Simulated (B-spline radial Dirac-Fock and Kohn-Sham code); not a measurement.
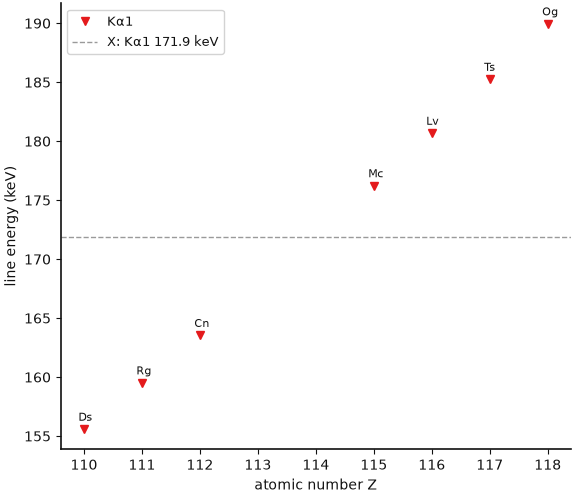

A Moseley plot: X-ray line energies of free neutral atoms against atomic number. Level of theory: Dirac–Fock ΔSCF (average of configuration, Fermi nucleus, Breit and QED terms, no correlation); calculated with a B-spline radial code.

### The dashed line marks the Kα1 energy of an element X that is left out of the plot. Which element is it?

Flerovium, Z = 114: Kα1 = 171.9 keV falls between Cn (163.5 keV) and Mc (176.2 keV), and √E is nearly linear in Z.
